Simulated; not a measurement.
# States layer by layer in Li/Al(110)

The density of states of Li/Al(110), projected onto the atoms of each layer (PBE, 4 × 5 k-points in the plane). Symbols along the top name the layers, the dashed line is the Fermi level. The brightest or darkest 1 % of values share one colour.

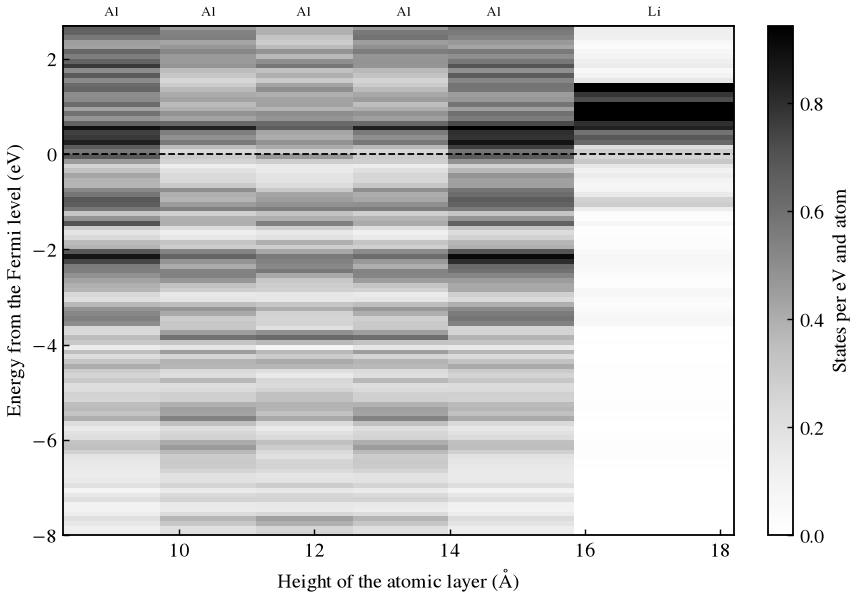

Within 1 eV of the Fermi level the Al layer at 14.6 Å has the most states, 0.61 per eV and atom, and the Al layer at 11.8 Å the fewest, 0.37. There is one Li atom to 46.4 Å² of surface. Li sits on the upper face alone, on top of metal atoms; whether it would rather sit elsewhere isn't told here. The lower face is bare. Only some of the empty bands were computed, so the map stops below the last of them and may lack states near its top.

Run time: 1.9 min on 4 threads of Intel Xeon 6975P-C (Granite Rapids), shared host (relaxation of atoms and DOS, PBE, LiAl20, 21 atoms, k-mesh 4×5×1, cutoff 420 eV).
